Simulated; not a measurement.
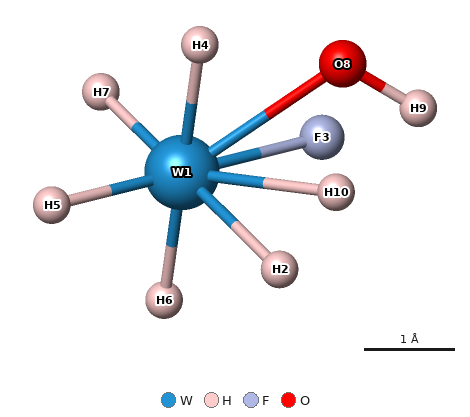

Fig. 1: The starting structure (ball-and-stick view, seen at a tilt; atoms are numbered from 1 in the order of the input). Sticks mark near contacts. Bond lengths as drawn: F–W 1.85 Å, H–O 1.01 Å, H–W 1.72 to 2.20 Å and O–W 2.24 Å.

WH$_{7}$OF: geometry relaxation (part 1 of 2)

System: WH$_{7}$OF.
Method: RKS CAM-B3LYP/def2-SVP.

The input holds or restrains some coordinates. It belongs to a series of runs on one base structure; here: pulled along the bonds that form and break, towards end A. Figures and captions count atoms from 1; the log counts them from 0 in places.

### Input
```yaml
crystal:
  periodic: [false, false, false]
  atoms:
    - { symbol: W, position_ang: [0.0, 0.0, 0.0] }
    - { symbol: H, position_ang: [0.0, 0.0, 2.07] }
    - { symbol: F, position_ang: [1.85, 0.0, 0.0] }
    - { symbol: H, position_ang: [0.0, 1.72, 0.0] }
    - { symbol: H, position_ang: [-1.72, 0.0, 0.0] }
    - { symbol: H, position_ang: [0.0, -1.72, 0.0] }
    - { symbol: H, position_ang: [0.0, 0.0, -1.72] }
    - { symbol: O, position_ang: [1.4721, 1.5335, 0.7063] }
    - { symbol: H, position_ang: [2.2027, 1.0805, 1.2365] }
    - { symbol: H, position_ang: [0.7317, 0.7622, 1.9256] }
basis:
  gaussian: { orbitals: def2-SVP }
hamiltonian:
  xc: cam_b3lyp
relax:
  f_tol: 0.15
  max_steps: 25
  restrain:
    - { distance: [0, 7], at: 3.14, k: 30.0 }
    - { distance: [9, 1], at: 1.86, k: 30.0 }
    - { distance: [0, 1], at: 1.72, k: 30.0 }
    - { distance: [9, 7], at: 1.01, k: 30.0 }
```

Run on 4 threads of Intel Xeon (Sapphire Rapids), 32 GiB of memory available, shared host.

Launched with:
```bash
dft run input.yaml --threads 4 --pin off --max-ram 5120MiB --backend cpu --events-out ev --progress --plain --runs-dir out
```

### The program's output
```
The last accepted step is kept in [file] (removed where the run ends without a failure and the disk answers)
Engine: dft, x86_64-unknown-linux-gnu
Functional definition: CAM-B3LYP
  parameter alpha = 0.19
  parameter beta = 0.46
  parameter omega = 0.33/bohr
  parameter ac = 0.81
  exchange = (1 - alpha - beta)*b88_x + beta*b88_x_sr(omega) + alpha*exact_x + beta*exact_x_lr(omega)
  correlation = (1 - ac)*vwn5_c + ac*lyp_c
1031 factors; integrals over basis functions are off by at most 3.5e-4 eV
303 factors; integrals over basis functions are off by at most 1.4e-6 eV
mean field evaluation 1: about -6675.0669 eV, gradient 7.1e1 eV
mean field evaluation 2: about -6460.0123 eV, gradient 2.8e2 eV
mean field evaluation 4: about -6685.3724 eV, gradient 1.8e1 eV
mean field evaluation 8: about -6685.9029 eV, gradient 8.1e-1 eV
mean field evaluation 16: about -6685.9656 eV, gradient 2.0e-2 eV
mean field evaluation 32: about -6685.9657 eV, gradient 7.1e-5 eV
mean field -6685.96567754 eV, -245.7047067395 hartree, gradient 3.9e-5 eV, S^2 0.000000; 2 other end points of the search recorded, 0 dependent functions left out
the calculation of the forces begins
reference -6685.96582742 eV, -245.7047122474 hartree; 19, 19 occupied and 76, 76 virtual orbitals, 1031 factors
relax step   1: F+E_penalty+E_count = -6685.96567754 eV  Δ(F+E_penalty+E_count) = +0.000e0 eV  max|allowed force component| = 1.180e1 eV/Å  E_restraint = 29.04697980 eV  max|allowed force component, restraints' pulls added| = 2.910e1 eV/Å  Δτ_max = 0.0000 Å  (94 SCF iters, accepted)
  distance W 0 - O 7 = 2.2400 Å
  distance H 9 - H 1 = 1.0664 Å
  distance W 0 - H 1 = 2.0700 Å
  distance H 9 - O 7 = 1.6217 Å
these checks for a lower state are left out or cut short: starts, cluster_reference, orbital_swaps, neighbouring_geometries, increment
1031 factors; integrals over basis functions are off by at most 5.1e-4 eV
303 factors; integrals over basis functions are off by at most 1.5e-6 eV
mean field -6687.39065093 eV, -245.7570735453 hartree, gradient 2.0e-5 eV, S^2 0.000000; 0 other end points of the search recorded, 0 dependent functions left out
[... from here on the field's lines of each further geometry are left out, up to the last ...]
relax step   2: F+E_penalty+E_count = -6687.39065093 eV  Δ(F+E_penalty+E_count) = -1.425e0 eV  max|allowed force component| = 6.903e0 eV/Å  E_restraint = 14.12359133 eV  max|allowed force component, restraints' pulls added| = 2.044e1 eV/Å  Δτ_max = 0.1942 Å  (70 SCF iters, accepted)
relax step   3: F+E_penalty+E_count = -6688.79494034 eV  Δ(F+E_penalty+E_count) = -1.404e0 eV  max|allowed force component| = 6.566e0 eV/Å  E_restraint = 5.22575905 eV  max|allowed force component, restraints' pulls added| = 1.331e1 eV/Å  Δτ_max = 0.1904 Å  (64 SCF iters, accepted)
relax step   4: F+E_penalty+E_count = -6690.24114909 eV  Δ(F+E_penalty+E_count) = -1.446e0 eV  max|allowed force component| = 5.667e0 eV/Å  E_restraint = 1.37116044 eV  max|allowed force component, restraints' pulls added| = 5.635e0 eV/Å  Δτ_max = 0.1948 Å  (57 SCF iters, accepted)
relax step   5: F+E_penalty+E_count = -6691.83835285 eV  Δ(F+E_penalty+E_count) = -1.597e0 eV  max|allowed force component| = 3.858e0 eV/Å  E_restraint = 0.28408495 eV  max|allowed force component, restraints' pulls added| = 3.226e0 eV/Å  Δτ_max = 0.1924 Å  (47 SCF iters, accepted)
relax step   6: F+E_penalty+E_count = -6693.24975233 eV  Δ(F+E_penalty+E_count) = -1.411e0 eV  max|allowed force component| = 3.203e0 eV/Å  E_restraint = 0.07411859 eV  max|allowed force component, restraints' pulls added| = 2.226e0 eV/Å  Δτ_max = 0.1950 Å  (46 SCF iters, accepted)
relax step   7: F+E_penalty+E_count = -6694.21810322 eV  Δ(F+E_penalty+E_count) = -9.684e-1 eV  max|allowed force component| = 2.871e0 eV/Å  E_restraint = 0.03122713 eV  max|allowed force component, restraints' pulls added| = 2.390e0 eV/Å  Δτ_max = 0.1949 Å  (43 SCF iters, accepted)
relax step   8: F+E_penalty+E_count = -6694.71373539 eV  Δ(F+E_penalty+E_count) = -4.956e-1 eV  max|allowed force component| = 2.059e0 eV/Å  E_restraint = 0.04186733 eV  max|allowed force component, restraints' pulls added| = 2.142e0 eV/Å  Δτ_max = 0.1910 Å  (41 SCF iters, accepted)
relax step   9: F+E_penalty+E_count = -6694.75753492 eV  Δ(F+E_penalty+E_count) = -4.380e-2 eV  max|allowed force component| = 2.318e0 eV/Å  E_restraint = 0.00608769 eV  max|allowed force component, restraints' pulls added| = 2.426e0 eV/Å  Δτ_max = 0.1465 Å  (36 SCF iters, accepted)
relax step  10: F+E_penalty+E_count = -6694.91203676 eV  Δ(F+E_penalty+E_count) = -1.545e-1 eV  max|allowed force component| = 1.318e0 eV/Å  E_restraint = 0.00569043 eV  max|allowed force component, restraints' pulls added| = 9.066e-1 eV/Å  Δτ_max = 0.2000 Å  (37 SCF iters, accepted)
relax step  11: F+E_penalty+E_count = -6695.10463236 eV  Δ(F+E_penalty+E_count) = -1.926e-1 eV  max|allowed force component| = 1.616e0 eV/Å  E_restraint = 0.01566502 eV  max|allowed force component, restraints' pulls added| = 1.301e0 eV/Å  Δτ_max = 0.1930 Å  (38 SCF iters, accepted)
relax step  12: F+E_penalty+E_count = -6695.37056973 eV  Δ(F+E_penalty+E_count) = -2.659e-1 eV  max|allowed force component| = 1.743e0 eV/Å  E_restraint = 0.03070289 eV  max|allowed force component, restraints' pulls added| = 1.419e0 eV/Å  Δτ_max = 0.1963 Å  (43 SCF iters, accepted)
relax step  13: F+E_penalty+E_count = -6695.59607234 eV  Δ(F+E_penalty+E_count) = -2.255e-1 eV  max|allowed force component| = 8.358e-1 eV/Å  E_restraint = 0.02157813 eV  max|allowed force component, restraints' pulls added| = 7.286e-1 eV/Å  Δτ_max = 0.1994 Å  (40 SCF iters, accepted)
relax step  14: F+E_penalty+E_count = -6695.63716958 eV  Δ(F+E_penalty+E_count) = -4.110e-2 eV  max|allowed force component| = 9.241e-1 eV/Å  E_restraint = 0.01636828 eV  max|allowed force component, restraints' pulls added| = 5.080e-1 eV/Å  Δτ_max = 0.1998 Å  (37 SCF iters, accepted)
relax step  15: F+E_penalty+E_count = -6695.69605053 eV  Δ(F+E_penalty+E_count) = -5.888e-2 eV  max|allowed force component| = 1.150e0 eV/Å  E_restraint = 0.00934592 eV  max|allowed force component, restraints' pulls added| = 4.750e-1 eV/Å  Δτ_max = 0.2000 Å  (42 SCF iters, accepted)
relax step  16: F+E_penalty+E_count = -6695.82624274 eV  Δ(F+E_penalty+E_count) = -1.302e-1 eV  max|allowed force component| = 1.385e0 eV/Å  E_restraint = 0.00751788 eV  max|allowed force component, restraints' pulls added| = 9.216e-1 eV/Å  Δτ_max = 0.1950 Å  (42 SCF iters, accepted)
relax step  17: F+E_penalty+E_count = -6695.98976526 eV  Δ(F+E_penalty+E_count) = -1.635e-1 eV  max|allowed force component| = 1.508e0 eV/Å  E_restraint = 0.00632049 eV  max|allowed force component, restraints' pulls added| = 1.173e0 eV/Å  Δτ_max = 0.1960 Å  (40 SCF iters, accepted)
relax step  18: F+E_penalty+E_count = -6696.13269591 eV  Δ(F+E_penalty+E_count) = -1.429e-1 eV  max|allowed force component| = 8.078e-1 eV/Å  E_restraint = 0.01028671 eV  max|allowed force component, restraints' pulls added| = 5.805e-1 eV/Å  Δτ_max = 0.2000 Å  (39 SCF iters, accepted)
relax step  19: F+E_penalty+E_count = -6696.16791592 eV  Δ(F+E_penalty+E_count) = -3.522e-2 eV  max|allowed force component| = 7.206e-1 eV/Å  E_restraint = 0.01195078 eV  max|allowed force component, restraints' pulls added| = 9.018e-2 eV/Å  Δτ_max = 0.1468 Å  (34 SCF iters, accepted)
relax step  20: F+E_penalty+E_count = -6696.15785999 eV  Δ(F+E_penalty+E_count) = +1.006e-2 eV  max|allowed force component| = 1.131e0 eV/Å  E_restraint = 0.00703974 eV  max|allowed force component, restraints' pulls added| = 6.531e-1 eV/Å  Δτ_max = 0.1823 Å  (34 SCF iters, rejected (line search))
relax step  21: F+E_penalty+E_count = -6696.17328974 eV  Δ(F+E_penalty+E_count) = -5.374e-3 eV  max|allowed force component| = 7.596e-1 eV/Å  E_restraint = 0.01146538 eV  max|allowed force component, restraints' pulls added| = 1.512e-1 eV/Å  Δτ_max = 0.0892 Å  (33 SCF iters, accepted)
relax step  22: F+E_penalty+E_count = -6696.17341294 eV  Δ(F+E_penalty+E_count) = -1.232e-4 eV  max|allowed force component| = 8.829e-1 eV/Å  E_restraint = 0.00968882 eV  max|allowed force component, restraints' pulls added| = 3.028e-1 eV/Å  Δτ_max = 0.0848 Å  (34 SCF iters, accepted)
the calculation of the forces begins
reference -6696.18117611 eV, -246.0801193874 hartree; 19, 19 occupied and 76, 76 virtual orbitals, 1029 factors
relax step  23: F+E_penalty+E_count = -6696.18103214 eV  Δ(F+E_penalty+E_count) = -7.619e-3 eV  max|allowed force component| = 7.715e-1 eV/Å  E_restraint = 0.01267753 eV  max|allowed force component, restraints' pulls added| = 2.088e-2 eV/Å  Δτ_max = 0.0598 Å  (34 SCF iters, accepted)
  distance W 0 - O 7 = 3.1301 Å
  distance H 9 - H 1 = 1.8646 Å
  distance W 0 - H 1 = 1.7100 Å
  distance H 9 - O 7 = 0.9850 Å
1029 factors; integrals over basis functions are off by at most 7.1e-4 eV
303 factors; integrals over basis functions are off by at most 1.9e-6 eV
mean field evaluation 224: about -6696.1810 eV, gradient 4.0e-3 eV
```

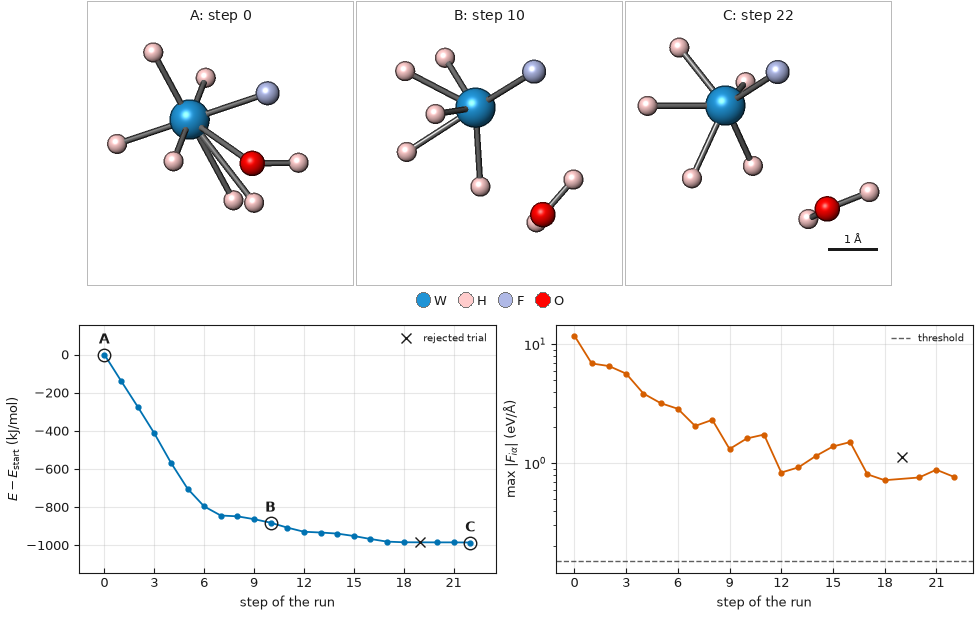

Fig. 2: Frames of the restrained relaxation (ball-and-stick view, seen at a tilt) above the curves, on which the letters mark them (the first geometry is step 0 here and step 1 in the log).

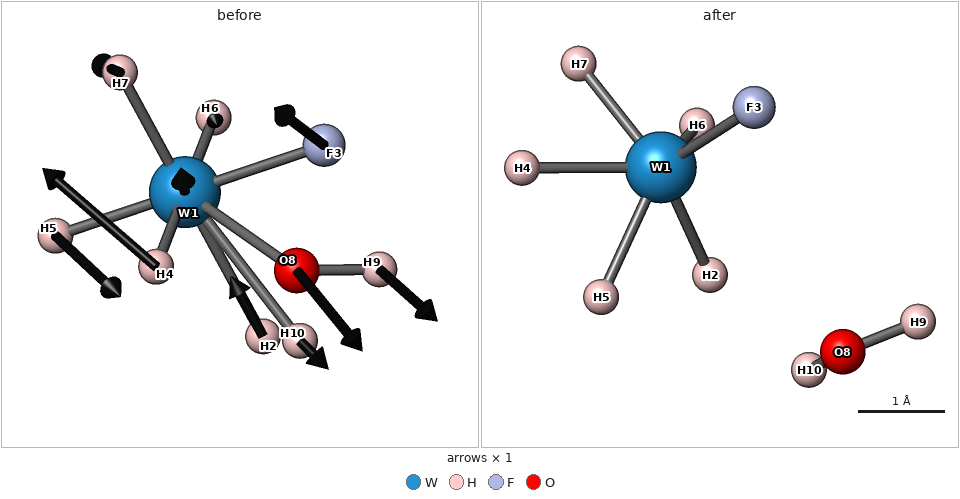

Fig. 3: Before (left) and after (right) the restrained relaxation, at one scale (ball-and-stick view, seen at a tilt). The black arrows give the displacements, at true length. Over 22 geometry steps the energy falls by 985.6 kJ/mol. Largest force component: 12 eV/Å at the start, 0.77 eV/Å at the end. The line search rejected the trial step at point 19 (counted from 0) and went back. The largest move after the best rigid fit is that of H4, 1.90 Å. By element the largest moves are H 1.90 Å, O 1.31 Å, F 1.14 Å, W 0.40 Å. Among the contacts that change: W1–O8 2.240 → 3.130 Å, W1–H10 2.196 → 2.923 Å, O8–H10 1.622 → 0.985 Å, W1–H2 2.070 → 1.710 Å. New bonds form: O8–H10 (1.62 → 0.98 Å). Bonds break: W1–H10 (2.20 → 2.92 Å), W1–O8 (2.24 → 3.13 Å). Among the angles that change: H2–W1–H7 180.0° → 118.9°, F3–W1–H5 180.0° → 119.0°, H5–W1–H6 90.0° → 120.0°. (Atoms are counted from 1 in the order of the input.)

The CAM-B3LYP/def2-SVP relaxation behind this (10 atoms in its input) took 40 s of wall time on 4 threads of Intel Xeon Platinum 8488C (Sapphire Rapids). The machine was shared, and the program was a development build.
